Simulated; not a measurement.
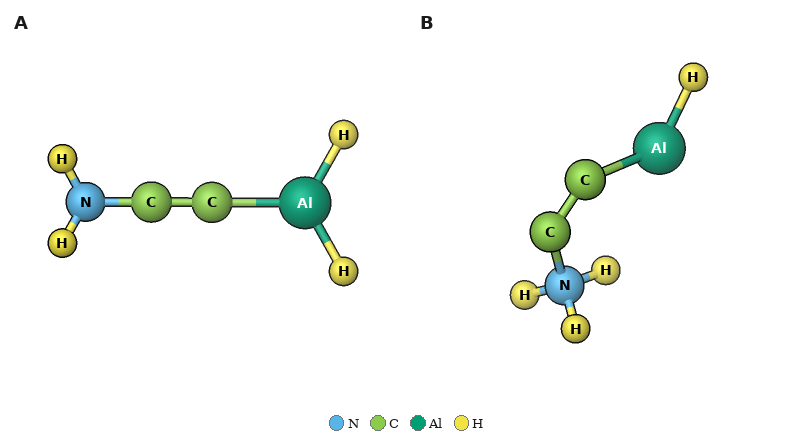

2 stationary structures of one formula. Geometries: PBE0-D4/def2-TZVP. Electronic energies: RHF-CCSD(T) (frozen core)/def2-TZVPP, without zero-point energy. No frequency run is at hand to confirm each as a minimum. Each is one conformer, not always the lowest.

**Which is lowest in energy, and by how much?**

A is lowest; B lies 3.202 eV above it (Cs).

Give E(B) − E(A) in eV at these levels too: RHF-CCSD(T) (frozen core)/def2-TZVPP; PBE0-D4/def2-TZVP; ωB97M-V/def2-TZVPP; r2SCAN-D4/def2-TZVPP; B3LYP-D4/def2-TZVPP; PBE-D4/def2-TZVPP; PBE0-D4/def2-TZVPP.

```
                               level  E(B) − E(A) (eV)
RHF-CCSD(T) (frozen core)/def2-TZVPP            +3.202
                   PBE0-D4/def2-TZVP            +3.186
                  ωB97M-V/def2-TZVPP            +3.369
                r2SCAN-D4/def2-TZVPP            +3.163
                 B3LYP-D4/def2-TZVPP            +3.217
                   PBE-D4/def2-TZVPP            +2.870
                  PBE0-D4/def2-TZVPP            +3.171
```

Timing: 14 timed runs behind this (inputs of 8 atoms) took 1.9 to 50 s of wall time each (median 4.2 s), on 2 threads of Arm Neoverse V1. The hosts were shared with other jobs. The program was a development build.
